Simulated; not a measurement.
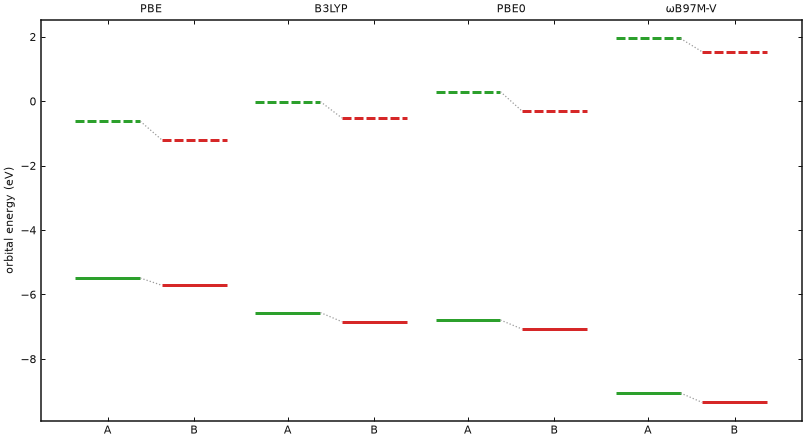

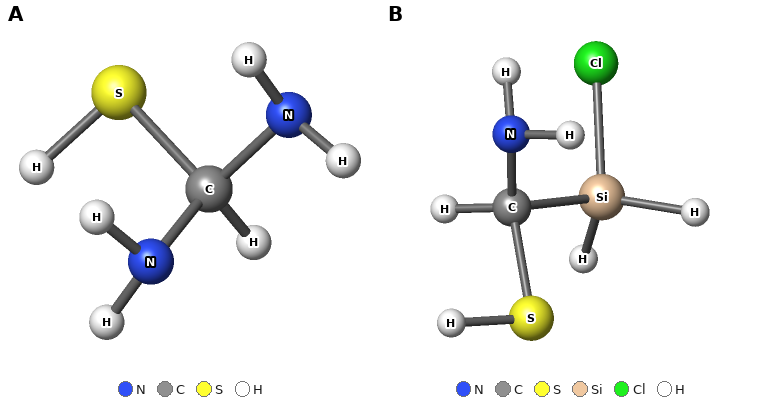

One change: A, CH₆N₂S (SMILES NC(N)S), becomes B, CH₆ClNSSi (SMILES N[C@H](S)[SiH2]Cl). NH₂ on C is replaced by SiH₂Cl (bound through Si). HOMO (solid) and LUMO (dashed) computed in def2-TZVPP at PBE0-D4/def2-TZVP geometries, both minima by their frequencies, gas phase. Empty levels above zero depend strongly on the basis.

> What does the change do to HOMO and LUMO?

PBE: the HOMO falls by 0.22 eV, the LUMO falls by 0.58 eV, and the separation goes from 4.87 to 4.51 eV. B3LYP: the HOMO falls by 0.28 eV, the LUMO falls by 0.51 eV, and the separation goes from 6.55 to 6.32 eV. PBE0: the HOMO falls by 0.28 eV, the LUMO falls by 0.60 eV, and the separation goes from 7.09 to 6.77 eV. ωB97M-V: the HOMO falls by 0.29 eV, the LUMO falls by 0.41 eV, and the separation goes from 11.00 to 10.88 eV.

> Do the functionals agree on the effect?

They agree on the direction for both levels; the HOMO shift lies between −0.29 and −0.22 eV and the LUMO shift between −0.60 and −0.41 eV, while the separations themselves differ by up to 6.4 eV between functionals.

Note: one conformer of each flexible molecule.
